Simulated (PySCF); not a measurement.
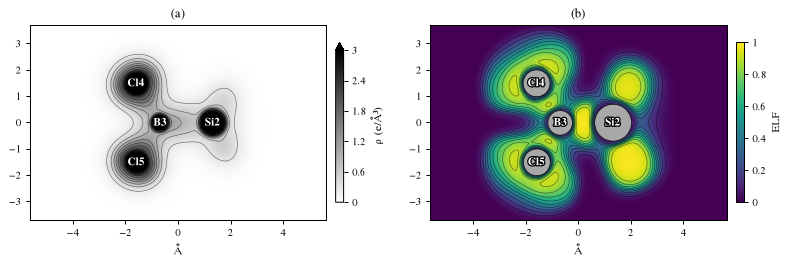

BCl2H5Si2 (SMILES [SiH3][SiH2]B(Cl)Cl). (a) electron density; (b) ELF on the plane of atoms Si2, B3 and Cl4. Grey discs cover the atomic cores in the ELF map.

Geometry: PBE0-D3(BJ)/def2-SVP.

The calculation used CAM-B3LYP/def2-SVPD, SCF density, gas phase (PySCF).

```yaml
atoms:
  - { symbol: Si, position_ang: [1.7118, -0.3654, -0.4397] }
  - { symbol: Si, position_ang: [-0.2556, 0.9105, -0.2696] }
  - { symbol: B, position_ang: [-1.6992, -0.3764, 0.2926] }
  - { symbol: Cl, position_ang: [-2.6050, -1.2781, -0.9016] }
  - { symbol: Cl, position_ang: [-1.9891, -0.7053, 1.9857] }
  - { symbol: H, position_ang: [2.8598, 0.4754, -0.8973] }
  - { symbol: H, position_ang: [2.0378, -0.9540, 0.8958] }
  - { symbol: H, position_ang: [1.4995, -1.4780, -1.4158] }
  - { symbol: H, position_ang: [-0.5513, 1.5257, -1.6005] }
  - { symbol: H, position_ang: [-0.0499, 1.9871, 0.7483] }
```

Q: Read the bonding off the picture.

A: Atoms in the plane: Si, B and Cl. B–Cl (1.75 Å): ρ at the midpoint is about 1.4 e/Å³; the ELF peaks at about 0.90 between the atoms (a polar covalent bond). Si–B (2.01 Å): ρ is about 0.81 e/Å³ halfway; the ELF peaks at about 1 between the atoms (a shared electron pair). The ELF also peaks beside Cl5 and Cl4, away from the bonds: lone-pair regions.

The TDDFT CAM-B3LYP/def2-SVPD run behind this (10 atoms in its input) took 72 s of wall time on one thread (processor not recorded).
